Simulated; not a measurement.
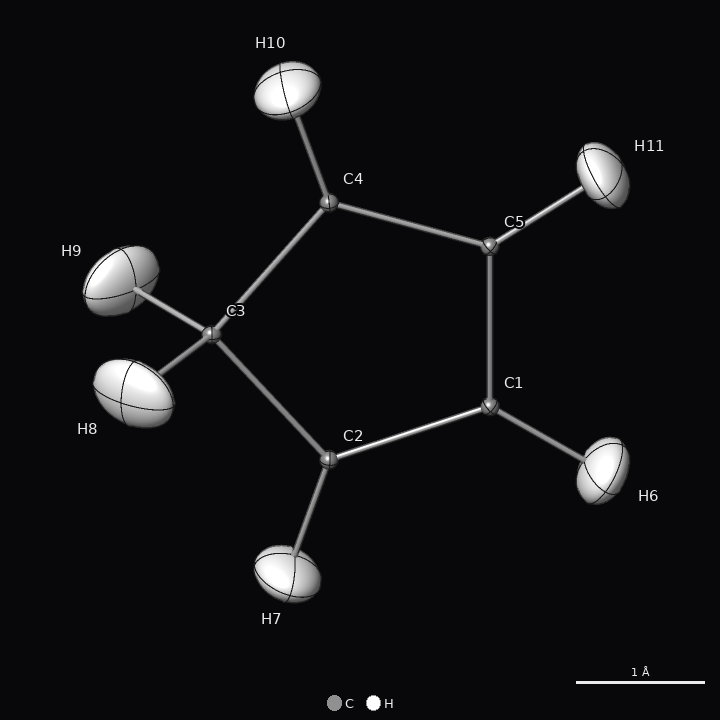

Displacement ellipsoids at the 50 % level, enlarged 1.5 times, from the internal vibrations of the free molecule (harmonic, no overall translation or rotation; no half-axis is drawn under 0.075 Å). Vibrations computed with RKS PBE0-D4/def2-TZVP. Temperature: 200 K.

Which atom moves most?

Answer. H8, H9, with U_eq = 0.0156 Å².

Does H8 move more along its bond or across it?

Answer. Across it: the root-mean-square amplitude is 0.077 Å along the bond and up to 0.160 Å across, since bending and torsion are softer than stretching.

List U_eq and the three principal root-mean-square amplitudes for each kind of atom.

```csv
atom,U_eq (Å²),rms amplitudes (Å)
"C1, C5",0.00098,"0.026, 0.033, 0.035"
"C2, C4",0.0011,"0.026, 0.033, 0.037"
C3,0.00093,"0.028, 0.029, 0.034"
"H6, H11",0.0132,"0.077, 0.117, 0.141"
"H7, H10",0.0134,"0.077, 0.118, 0.143"
"H8, H9",0.0156,"0.077, 0.123, 0.160"
```

A run of the PBE0-D4/def2-TZVP vibrational analysis behind this (11 atoms in its input) took 4.1 min of wall time on 2 threads (processor not recorded). The program was a development build.
